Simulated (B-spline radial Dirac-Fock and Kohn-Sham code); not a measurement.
Atomic Fr. The calculation used Dirac partial waves in the static Dirac–Fock field with Furness–McCarthy exchange, no polarisation or absorption (a B-spline radial code).

Before looking at the plot, say what to expect. Its caption: Integrated elastic and transport cross sections for electrons against energy.

The elastic and first transport cross sections are 29.8 and 7.41 bohr² at 168 eV, 3.30 and 0.107 bohr² at 14.6 keV and 0.822 and 0.00351 bohr² at 145 keV. Their ratio rises overall from 4.0 to 230 as the scattering turns forward. The model is rough under about 200 eV.

The computed plot:

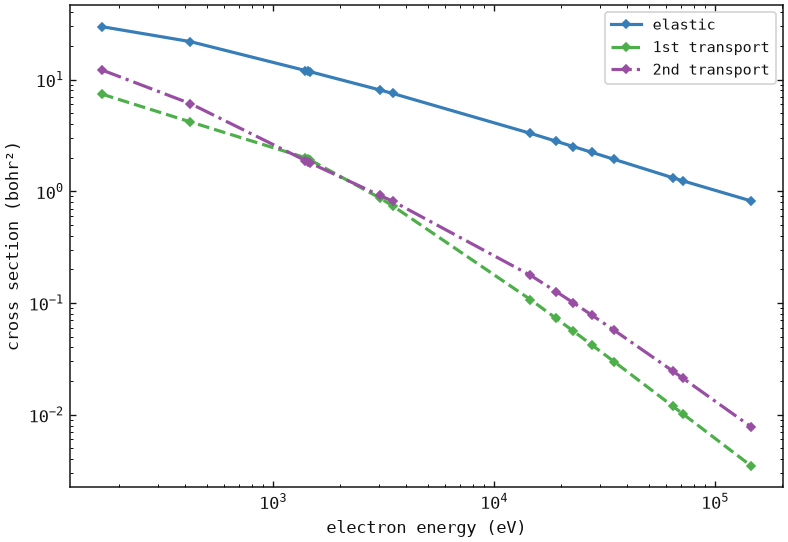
